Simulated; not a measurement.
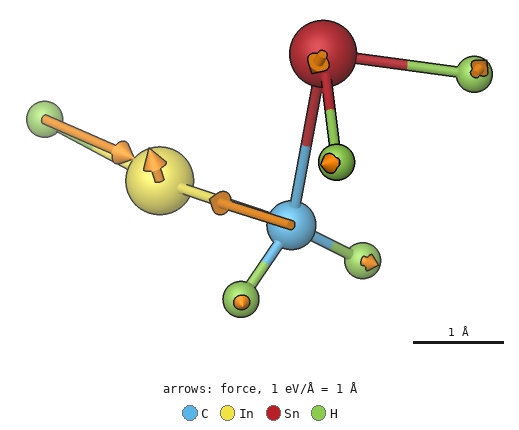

Starting geometry of CH5InSn with the computed forces as orange arrows. The picture is a ball-and-stick view, seen from a free direction.

The start comes from GFN2-xTB.

Level of theory: RKS PBE0-D4/def2-TZVP. (force threshold 0.005 eV/Å; at most 150 steps)

What follows when this structure is relaxed?

Answer. It isn't relaxed: the largest force vector, on the C atom, is 1.55 eV/Å. The final displacements follow the starting forces only in part (cosine between the two patterns 0.40). An H atom moves most after the best rigid fit: 0.81 Å. Largest moves by element: H 0.81 Å, In 0.65 Å, Sn 0.56 Å, C 0.45 Å. Near-neighbour distances that change, for instance: In–Sn 3.761 → 2.732 Å, H–In 1.921 → 1.702 Å, C–In 2.285 → 2.151 Å, C–Sn 2.337 → 2.234 Å. New bonds form: In–Sn (3.76 → 2.73 Å). Among the angles between lasting bonds that change: In–C–Sn 108.9° → 77.1°, C–Sn–H 81.0° → 109.4°, C–Sn–H 84.8° → 109.4°. The energy falls by 26.3 kcal/mol in 17 accepted moves (20 points after the start). Largest force component: 1.4 eV/Å at the start, 0.0024 eV/Å at the end. The line search rejected the trial steps at points 2, 8, 10 of the run, counted from 0. The run took 2.1 min on 2 threads of Arm Neoverse V1 (shared host).
